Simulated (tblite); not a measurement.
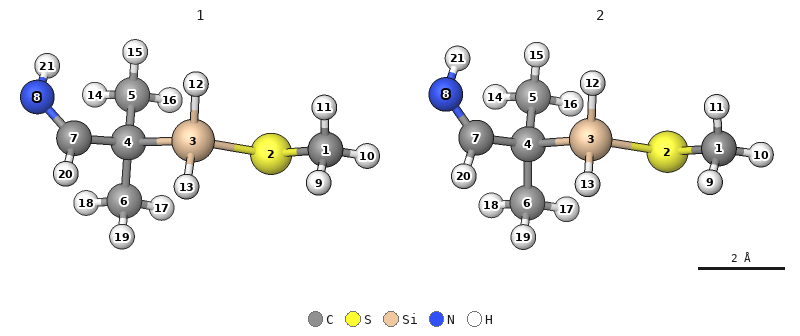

Two geometries of C5H13NSSi, drawn at one scale. One is the start of a relaxation, the other its converged end. The picture is a ball-and-stick view, seen at a tilt.

All numbers below come from GFN2-xTB geometry optimisation, gas phase in tblite 0.8.0. 

Question: Which one is relaxed?

Answer: Structure 2 is the relaxed one. H21 moves most after the best rigid fit: 0.49 Å. Largest moves by element: H 0.49 Å, N 0.30 Å, C 0.16 Å, S 0.12 Å, Si 0.07 Å. Among the contacts that change: Si3–C4 1.955 → 1.914 Å, C4–C7 1.532 → 1.495 Å, C7–N8 1.291 → 1.255 Å, C7–H20 1.114 → 1.088 Å. Bond angles that change, for instance: C6–C4–C7 105.5° → 109.8°, C4–C7–N8 126.0° → 130.0°, C1–S2–Si3 102.7° → 99.0°. Over 87 geometry steps the energy falls by 18.7 kJ/mol. The run took 0.84 s on 1 thread of Arm Neoverse V1, with other jobs on the host.
